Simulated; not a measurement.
Input

```
crystal:
  periodic: [false, false, false]
  atoms:
    - {symbol: C, position_ang: [0.280837, 1.602661, 1.496764]}
    - {symbol: Ca, position_ang: [-0.059367, -0.449086, -0.407130]}
    - {symbol: F, position_ang: [1.749821, -0.141562, -1.136547]}
    - {symbol: O, position_ang: [0.563837, 2.441442, 2.190507]}
    - {symbol: H, position_ang: [-1.730547, -1.608776, -0.622355]}
basis:
  gaussian:
    orbitals: def2-TZVPD
hamiltonian:
  xc: pbe0
output:
  forces: true
  orbitals: {seedname: orbitals}
```

Launched as:

```sh
dft run input.yaml --threads 1 --pin off --max-ram 2610MiB --events-out events.jsonl --progress --plain --runs-dir runs
```

Geometry: B3LYP-D3(BJ)/def2-SVP.

Method: isolated molecule in a Gaussian basis; Kohn-Sham density functional theory, functional PBE0.

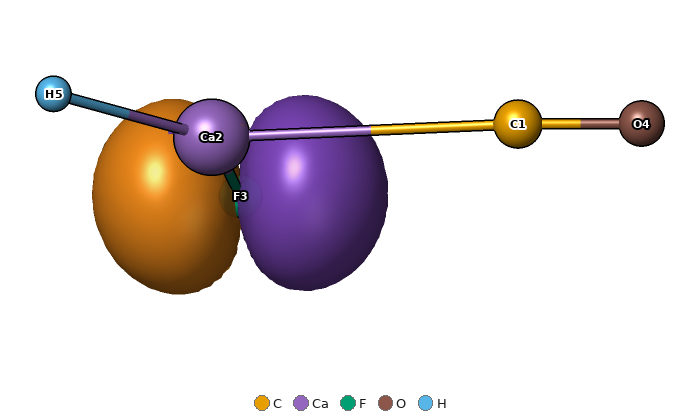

CHCaFO. The HOMO−1 at ±0.15 Å⁻³ᐟ² (orange and purple are the two phases), seen from one side.

Describe this orbital and give its energy.

By Hirshfeld shares it lies mainly on F3 (about 90 %); it is symmetric in the molecular plane (an in-plane orbital: σ, lone-pair or in-plane π type); largely a lone pair of F3. Its energy is −9.37 eV.

Time and hardware: the run behind this (5 atoms in its input) took 4.8 s of wall time on one thread of Arm Neoverse V2. The host was shared with other jobs. The program was a development build.
